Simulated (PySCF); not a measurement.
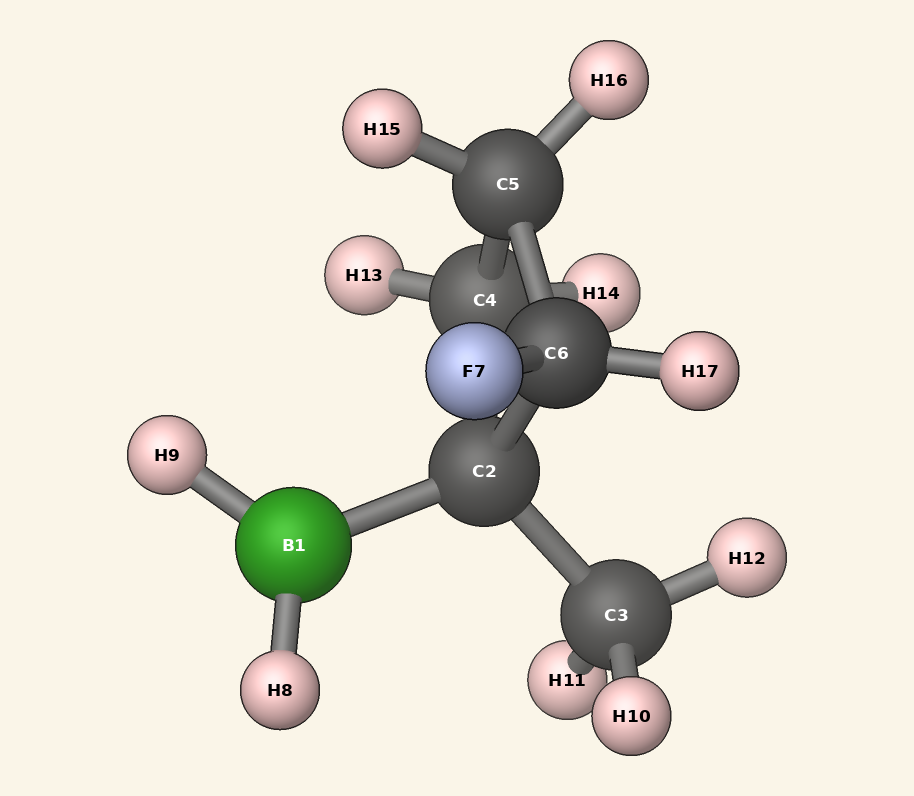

Computed geometry: GFN2-xTB optimisation. No frequency run is at hand to confirm it as a minimum. Level of theory: B3LYP/pcJ-1 indirect spin-spin coupling, non-relativistic, gas phase (PySCF 2.14.0). Isotopes: 11B, 13C, 19F, 1H.

Give the spin–spin coupling constants of these pairs, with the number of bonds between them: B1/H9, B1/C2, B1/H8, C2/F7, C5/F7, F7/H17, B1/H12, B1/H17, B1/H13, B1/F7, F7/H16.

| pair | bonds apart | J (Hz) |
| --- | --- | --- |
| B1, H9 | 1 | 132.7 |
| B1, C2 | 1 | 52.4 |
| B1, H8 | 1 | 134.8 |
| C2, F7 | 2 | 23.8 |
| C5, F7 | 2 | 20.7 |
| F7, H17 | 2 | 63.2 |
| B1, H12 | 3 | 9.0 |
| B1, H17 | 3 | 2.3 |
| B1, H13 | 3 | 6.1 |
| B1, F7 | 3 | 14.8 |
| F7, H16 | 3 | 7.4 |

Density functionals are unreliable for couplings to fluorine, so those rows may be far off.

The geometry is semi-empirical. Around B such bond lengths and angles can be off by a tenth of an ångström or more and by several degrees, and values that hang on the shape move with them.

Time and hardware: the B3LYP/pcJ-1 indirect spin-spin coupling run behind this (17 atoms in its input) took 2.8 min of wall time on one thread of Arm Neoverse N1, with a peak memory of 1.1 GiB. The host was shared with other jobs, which can slow a run.
